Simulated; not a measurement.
## Run report: CH9AlOSi, geometry relaxation (part 2 of 2)

The same run, continued: CH9AlOSi; RKS PBE0-D4/def2-SVP. The input holds or restrains some coordinates.

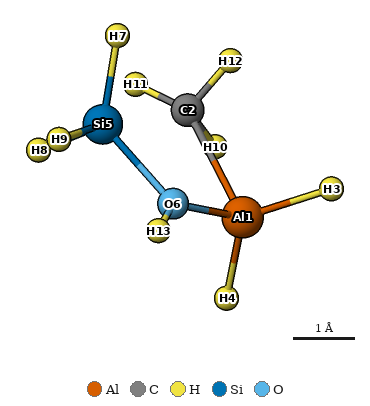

**Figure 1.** The geometry at step 9 of the log (ball-and-stick view, seen at a tilt; atoms are numbered from 1 in the order of the input).

## Trajectory as extended XYZ, continued
```
13
Properties=species:S:1:pos:R:3:forces:R:3 step=5 energy=-17688.39949
Al   -0.0731   -1.5553    0.4050   -1.6256  -0.3276   0.7590
C    -1.2182    0.3217    0.3283   -0.0231  -0.7043  -0.0072
H    -0.7613   -2.5669   -0.6053   -0.0287  -0.0008  -0.0028
H     0.1999   -1.9359    1.9221   -0.0004  -0.0250   0.0164
Si    0.6800    1.0791   -0.4899    0.4310   0.1319  -0.0365
O     1.2478   -0.6585   -0.3043    1.3583   0.9245  -0.7578
H    -0.1290    1.4793   -1.6821   -0.0211  -0.0116   0.0317
H     0.6996    1.9943    0.6930    0.0631   0.0175  -0.0285
H     2.0893    1.3531   -1.0310   -0.0356   0.0111  -0.0363
H    -1.4881    0.0302    1.3658    0.0090  -0.0226   0.0402
H    -1.4379    1.3958    0.3344   -0.0464  -0.0164   0.0255
H    -1.9686   -0.1152   -0.3553   -0.0419   0.0196  -0.0223
H     2.1596   -0.8215   -0.5807   -0.0385   0.0038   0.0186
13
Properties=species:S:1:pos:R:3:forces:R:3 step=6 energy=-17688.42245
Al   -0.0583   -1.5399    0.4525   -1.6789  -0.3795   0.6838
C    -1.2310    0.3141    0.2852   -0.0353  -0.4860   0.2069
H    -0.7803   -2.5601   -0.5307   -0.0078   0.0087   0.0544
H     0.2558   -1.8998    1.9669    0.0088   0.0054   0.0177
Si    0.6777    1.0825   -0.4976    0.4406   0.0769  -0.2046
O     1.2405   -0.6569   -0.3127    1.3429   0.8161  -0.7233
H    -0.1419    1.5114   -1.6677   -0.0910   0.0260  -0.0042
H     0.7463    1.9955    0.6775   -0.0061   0.0258   0.0902
H     2.0716    1.3464   -1.0744    0.0154   0.0013  -0.0370
H    -1.5561   -0.1273    1.2628   -0.0386  -0.0004  -0.1040
H    -1.4228    1.3826    0.4876    0.0059  -0.2420  -0.0434
H    -1.9567   -0.0051   -0.4858    0.0757   0.0677   0.0741
H     2.1553   -0.8432   -0.5638   -0.0315   0.0799  -0.0106
13
Properties=species:S:1:pos:R:3:forces:R:3 step=7 energy=-17688.40914 accepted=F
Al   -0.0437   -1.5273    0.4921   -1.7474  -0.4142   0.7143
C    -1.2321    0.3091    0.2568   -0.5656  -0.2175   0.5896
H    -0.8033   -2.5624   -0.4506    0.0454   0.0142   0.0623
H     0.3059   -1.8600    2.0080    0.0051   0.0323  -0.0182
Si    0.6806    1.0851   -0.5082    0.4326   0.0702  -0.2144
O     1.2359   -0.6561   -0.3178    1.4055   0.7683  -0.7777
H    -0.1673    1.5444   -1.6473   -0.0675   0.0338   0.0088
H     0.7819    1.9842    0.6743    0.0051   0.0153   0.0848
H     2.0590    1.3371   -1.1259   -0.0033   0.0016  -0.0164
H    -1.6462   -0.2690    1.1582    0.1597   0.3409  -0.6290
H    -1.4087    1.3604    0.6257    0.0759  -0.8823  -0.3492
H    -1.9143    0.1082   -0.6087    0.3097   0.1295   0.5656
H     2.1524   -0.8535   -0.5568   -0.0552   0.1079  -0.0205
13
Properties=species:S:1:pos:R:3:forces:R:3 step=8 energy=-17688.43883
Al   -0.0500   -1.5335    0.4696   -1.6968  -0.3338   0.7407
C    -1.2339    0.3094    0.2637    0.0014  -0.5870   0.2417
H    -0.7899   -2.5721   -0.4754   -0.0022  -0.0162   0.0164
H     0.2718   -1.8496    1.9905    0.0277  -0.0099   0.0337
Si    0.6821    1.0795   -0.4990    0.3485   0.1156  -0.2114
O     1.2408   -0.6621   -0.3221    1.3429   0.8423  -0.7860
H    -0.1664    1.5537   -1.6357   -0.0168   0.0116   0.0251
H     0.7784    1.9579    0.7013    0.0104   0.0159   0.0554
H     2.0636    1.3380   -1.1084   -0.0033   0.0012  -0.0197
H    -1.6016   -0.1884    1.1997   -0.0319   0.0050  -0.0907
H    -1.4159    1.3624    0.5314   -0.0045  -0.1382  -0.0405
H    -1.9369    0.0413   -0.5437    0.0439   0.0551   0.0439
H     2.1579   -0.8362   -0.5719   -0.0194   0.0384  -0.0087
13
Properties=species:S:1:pos:R:3:forces:R:3 step=9 energy=-17688.44873
Al   -0.0484   -1.5231    0.4952   -1.6512  -0.4077   0.7729
C    -1.2396    0.3099    0.2477   -0.0895  -0.6901   0.2621
H    -0.7848   -2.5902   -0.4232   -0.0140   0.0145   0.0212
H     0.3146   -1.8344    2.0121   -0.0196   0.0433  -0.0009
Si    0.6835    1.0774   -0.4997    0.3662   0.1641  -0.1740
O     1.2341   -0.6671   -0.3260    1.3449   0.9256  -0.8667
H    -0.1806    1.5938   -1.6099    0.0106  -0.0144   0.0619
H     0.8122    1.9280    0.7214   -0.0036  -0.0194  -0.0097
H     2.0533    1.3300   -1.1386   -0.0159  -0.0101  -0.0015
H    -1.6633   -0.2326    1.1389    0.0262   0.0548  -0.1394
H    -1.4168    1.3496    0.5618    0.0081  -0.0886  -0.0106
H    -1.9151    0.0924   -0.5980    0.0594   0.0292   0.0797
H     2.1510   -0.8335   -0.5817   -0.0217  -0.0012   0.0049
13
Properties=species:S:1:pos:R:3:forces:R:3 step=10 energy=-17688.45038
Al   -0.0296   -1.5203    0.5150   -1.7578  -0.3141   0.8997
C    -1.2404    0.2935    0.2248   -0.3180  -0.6681   0.3176
H    -0.8019   -2.6030   -0.3580    0.0734  -0.0147   0.0444
H     0.3273   -1.7257    2.0568    0.0023  -0.0259  -0.0969
Si    0.6879    1.0716   -0.4977    0.2984   0.2322  -0.1183
O     1.2332   -0.6768   -0.3487    1.3928   0.8818  -0.9529
H    -0.2071    1.6520   -1.5558    0.0876  -0.0288   0.0836
H     0.8613    1.8731    0.7552   -0.0177  -0.0544  -0.0873
H     2.0388    1.3191   -1.1779   -0.0342  -0.0050   0.0146
H    -1.7305   -0.3193    1.0442    0.1703   0.1920  -0.2791
H    -1.4095    1.3108    0.6211    0.0073  -0.1955  -0.0748
H    -1.8809    0.1540   -0.6690    0.1337   0.0365   0.2340
H     2.1514   -0.8290   -0.6100   -0.0381  -0.0359   0.0154
13
Properties=species:S:1:pos:R:3:forces:R:3 step=11 energy=-17688.45876
Al   -0.0389   -1.5130    0.5220   -1.6222  -0.3446   0.8636
C    -1.2479    0.2984    0.2097    0.0397  -0.6138   0.1771
H    -0.7584   -2.6634   -0.3035   -0.0160   0.0213   0.0092
H     0.3424   -1.6776    2.0565   -0.0039  -0.0041  -0.0009
Si    0.6893    1.0748   -0.4906    0.3050   0.1240  -0.1449
O     1.2066   -0.6849   -0.3807    1.3774   0.8721  -0.9724
H    -0.1932    1.6990   -1.5232    0.0002   0.0082  -0.0189
H     0.8703    1.8480    0.7695   -0.0008   0.0044   0.0487
H     2.0395    1.3162   -1.1662    0.0127   0.0007  -0.0077
H    -1.7310   -0.3307    1.0011   -0.0741  -0.0086   0.0141
H    -1.4234    1.2990    0.6271    0.0129   0.0028   0.0242
H    -1.8785    0.1864   -0.6846   -0.0151  -0.0464   0.0074
H     2.1232   -0.8521   -0.6373   -0.0159  -0.0161   0.0004
13
Properties=species:S:1:pos:R:3:forces:R:3 step=12 energy=-17688.45994
Al   -0.0299   -1.5049    0.5281   -1.6790  -0.3679   0.8634
C    -1.2500    0.2975    0.2072   -0.0064  -0.6541   0.2105
H    -0.7685   -2.6490   -0.2884   -0.0037   0.0022   0.0007
H     0.3576   -1.6775    2.0597    0.0092   0.0167   0.0018
Si    0.6882    1.0730   -0.4911    0.3644   0.1631  -0.1156
O     1.2112   -0.6855   -0.3888    1.3196   0.8410  -0.9722
H    -0.1843    1.7071   -1.5271   -0.0277  -0.0164   0.0107
H     0.8594    1.8276    0.7835    0.0279   0.0163  -0.0010
H     2.0406    1.3184   -1.1623    0.0105   0.0162   0.0087
H    -1.7463   -0.3276    0.9949   -0.0042  -0.0155   0.0046
H    -1.4255    1.2990    0.6234    0.0099   0.0034  -0.0103
H    -1.8781    0.1769   -0.6879   -0.0021  -0.0068  -0.0087
H     2.1257   -0.8548   -0.6511   -0.0184   0.0018   0.0073
```

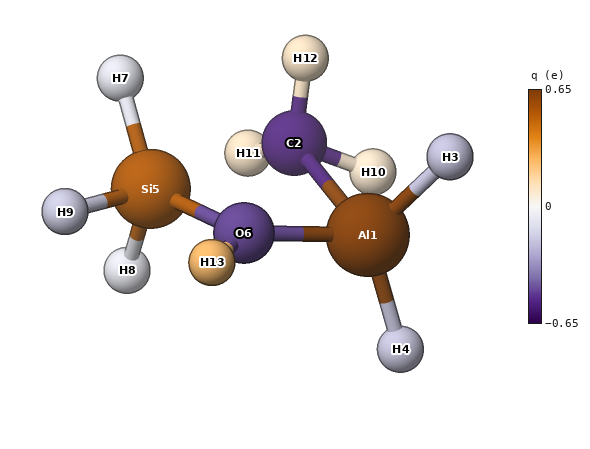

**Figure 2.** Mulliken charges, as the colour of each atom (ball-and-stick view, seen at a tilt; atoms are numbered from 1 in the order of the input). By element: Al +0.62, C −0.54, H −0.19 to +0.24, Si +0.52 and O −0.46 e.

This output came from the following input.

## Input
```yaml
crystal:
  periodic: [false, false, false]
  atoms:
    - {symbol: Al, position_ang: [-0.137900, -1.466200, 0.387700]}
    - {symbol: C, position_ang: [-1.250400, 0.430900, 0.327200]}
    - {symbol: H, position_ang: [-0.735600, -2.495600, -0.598000]}
    - {symbol: H, position_ang: [0.148800, -1.908700, 1.840800]}
    - {symbol: Si, position_ang: [0.686000, 1.106900, -0.472400]}
    - {symbol: O, position_ang: [1.234600, -0.639100, -0.308200]}
    - {symbol: H, position_ang: [0.003600, 1.252400, -1.766600]}
    - {symbol: H, position_ang: [0.893700, 1.787000, 0.814100]}
    - {symbol: H, position_ang: [2.063900, 1.461600, -1.021700]}
    - {symbol: H, position_ang: [-1.361100, 0.102400, 1.382400]}
    - {symbol: H, position_ang: [-1.780400, 1.387000, 0.300900]}
    - {symbol: H, position_ang: [-1.895400, -0.243200, -0.273700]}
    - {symbol: H, position_ang: [2.130300, -0.775300, -0.612500]}
basis:
  gaussian: {orbitals: def2-SVP}
hamiltonian: {xc: pbe0, dispersion: d4}
relax: {f_tol: 0.04, max_steps: 150, escape_saddle: false, constraints: [{distance: [0, 5]}, {distance: [1, 4]}, {distance: [0, 1]}, {distance: [4, 5]}]}
```

Launch command:
```bash
dft run in.yaml --threads 4 --pin off --events-out ev --progress --plain --max-ram 9574MiB
```

## Summary

```csv
quantity,value
outcome,converged under the restraints of the input
total energy,−17688.4600 eV
mean-field energy,−17688.2202 eV
dispersion energy,−0.2398 eV
SCF solution under orbital rotations,stable
"largest force (length of the vector) at the end, held atoms and coordinates included",1.923 eV/Å
dipole moment,0.93 D
hardware,"4 threads of Intel Xeon @ 2.50GHz, 180 GiB of memory available, shared host"
wall time,46 s (CPU time 2.5 min)
peak memory,0.25 GiB
```
